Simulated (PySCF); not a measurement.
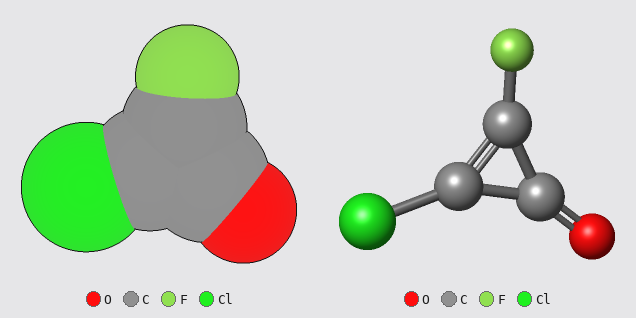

The picture comes from a calculation with PySCF.

Two views of one molecule.

### Give the formula.

C3ClFO, 6 atoms: 3 carbon, 1 chlorine, 1 fluorine and 1 oxygen.

### How many bonds of each kind are drawn?

3 C–C, 1 C–O, 1 C–F, 1 C–Cl.

### Write the SMILES.

O=c1c(F)c1Cl

Cost: the PBE0-D3(BJ)/def2-SVP geometry optimisation behind this (6 atoms in its input) took 22 s on one thread (processor not recorded).
